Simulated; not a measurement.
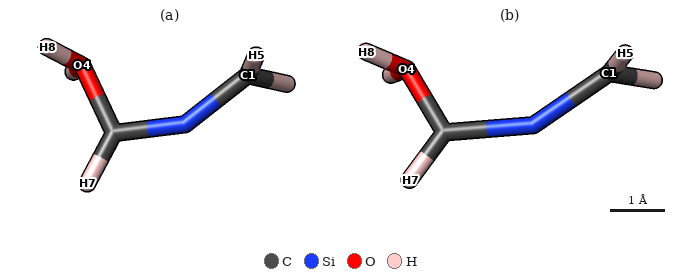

The structure of C2H5OSi (charge +1) before (left) and after (right) a relaxation, at one scale.

A stick model, seen at a tilt.



All numbers below come from RKS PBE-D4/def2-SVP. Settings: force threshold 0.03 eV/Å; at most 250 steps.

Q: What changed between the two?

A: The largest moves after the best rigid fit, 0.55 Å, are those of H atoms. Largest moves by element: H 0.55 Å, C 0.42 Å, O 0.31 Å, Si 0.16 Å. Some distances before and after: O–Si 2.389 → 2.784 Å, C–Si 1.383 → 1.730 Å, C–Si 1.486 → 1.727 Å, C–H 1.071 → 1.099 Å. Bond angles that change, for instance: H–O–H 124.2° → 109.6°, H–C–H 129.7° → 115.4°, O–C–H 126.5° → 112.2°. Over 7 geometry steps the energy falls by 528.6 kJ/mol. The largest force component goes from 21 to 0.028 eV/Å.

Run time: the run behind this (9 atoms in its input) took 6 s of wall time on 2 threads of Intel Xeon 6975P-C. The host was shared, so the time is rough. The program was a development build.
